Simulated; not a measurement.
# Rb3Al: one candidate structure

Where does Rb3Al go from the start given, A15 type (Pm-3n, No. 223)?

Program: an electronic-structure code. Level of theory: DFT PBE, scalar-relativistic, plane waves, PAW. These are calculated values, not measurements.

### 1 Starting point

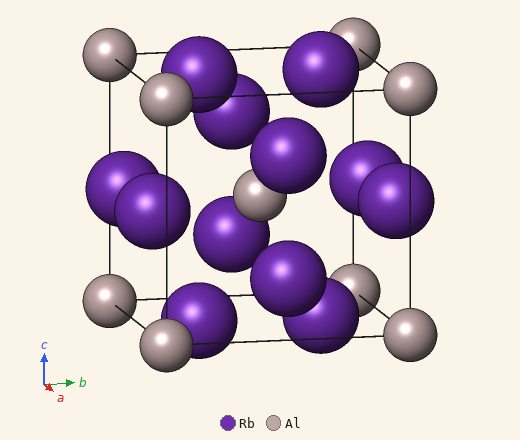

The starting structure, seen slightly off an axis (rubidium purple, aluminium light grey). Atoms on the faces are drawn again on the opposite ones.

Coordinates:

```cif
data_structure
_symmetry_space_group_name_H-M 'P 1'
_symmetry_Int_Tables_number 1
_cell_length_a 6.5914
_cell_length_b 6.5914
_cell_length_c 6.5914
_cell_angle_alpha 90.000
_cell_angle_beta 90.000
_cell_angle_gamma 90.000
_cell_volume 286.37
loop_
_atom_site_label
_atom_site_type_symbol
_atom_site_fract_x
_atom_site_fract_y
_atom_site_fract_z
_atom_site_occupancy
Rb1 Rb 0.00000 0.50000 0.25000 1
Rb2 Rb 0.00000 0.50000 0.75000 1
Rb3 Rb 0.25000 0.00000 0.50000 1
Rb4 Rb 0.75000 0.00000 0.50000 1
Rb5 Rb 0.50000 0.75000 0.00000 1
Rb6 Rb 0.50000 0.25000 0.00000 1
Al1 Al 0.00000 0.00000 0.00000 1
Al2 Al 0.50000 0.50000 0.50000 1
```

This is candidate A: A15 type (Pm-3n, No. 223).

### 2 A first look at the start (candidate A)

input.yaml reads:

```yaml
crystal:
  lattice:
    - [6.5913537095, 0.0, 0.0]
    - [0.0, 6.5913537095, 0.0]
    - [0.0, 0.0, 6.5913537095]
  atoms:
    - { symbol: Rb, position: [0.0, 0.5, 0.25] }
    - { symbol: Rb, position: [0.0, 0.5, 0.75] }
    - { symbol: Rb, position: [0.25, 0.0, 0.5] }
    - { symbol: Rb, position: [0.75, 0.0, 0.5] }
    - { symbol: Rb, position: [0.5, 0.75, 0.0] }
    - { symbol: Rb, position: [0.5, 0.25, 0.0] }
    - { symbol: Al, position: [0.0, 0.0, 0.0] }
    - { symbol: Al, position: [0.5, 0.5, 0.5] }
basis:
  ecutwfc: 420
kpoints:
  mp_grid: { grid: [4, 4, 4] }
hamiltonian:
  xc: pbe
scf:
  occupations: { method: gaussian, width: 0.1 }
  lower_state_search: "off"
output:
  forces: true
  stress: true
  eigenvalues: true
```

Launch:

```console
$ dft run input.yaml --threads 1 --pin off --max-ram 2560MiB --backend cpu --events-out ev --progress --plain --runs-dir out
```

The log of the run, shortened:

```text
Warning: RAYON_NUM_THREADS=1 ignored (pool sized by the plan → 1); use --threads N
[...]
Pseudopotentials: kind: paw
Pseudopotential: Rb, paw, valence charge 9, recommended cutoff 420 eV (normal), Rb.paw
Pseudopotential: Al, paw, valence charge 3, recommended cutoff 420 eV (normal), Al.paw
Functional definition: PBE
[...]
Crystal: 8 atoms, lattice volume = 286.368 Å³
Basis set: ecut = 420 eV, 5575 PW (Γ), exchange–correlation on 90×90×90 points (8 copies of the dense FFT grid, shifted against one another)
Bands: 38, of which v1, the nominal top of the filled ones, is band 30 counted from 1 (29 counted from 0)
Symmetry: 48 space group operations
Space group: Pm-3n (ITA 223), of the structure as read, at distance tolerance 6.6e-5 Å
[...]
Entropy (-TS):   -0.043971 eV (-5.496 meV/atom)
Fermi energy:    6.289675 eV
[...]
--- Forces (eV/Å), atoms counted from 1 ---
  atom   1  Rb     0.00000000     0.00000000    -0.00000000
  atom   2  Rb     0.00000000     0.00000000     0.00000000
  atom   3  Rb    -0.00000000    -0.00000000     0.00000000
  atom   4  Rb     0.00000000     0.00000000     0.00000000
  atom   5  Rb     0.00000000     0.00000000     0.00000000
  atom   6  Rb    -0.00000000    -0.00000000     0.00000000
  atom   7  Al     0.00000000     0.00000000     0.00000000
  atom   8  Al     0.00000000    -0.00000000     0.00000000
[...]
--- Stress (GPa, compression-positive) ---
        5.957229       0.000000       0.000000
        0.000000       5.957229       0.000000
        0.000000       0.000000       5.957229
  P = ⅓ Tr σ = 5.9572 GPa (59.572 kbar)
--- Band table (eV; the first three rows and the last of 10) ---
[...]
```

Wall time 3.1 s (1 thread of Intel Xeon 6975P-C (Granite Rapids), shared host); peak memory 0.48 GiB.

From the probe: pressure 6.0 GPa, largest force 0.00 eV/Å, gap on this mesh none (metal). Stress or forces are large, so a loose relaxation on a coarse mesh comes first.

(Part 1 of 4 ends here.)
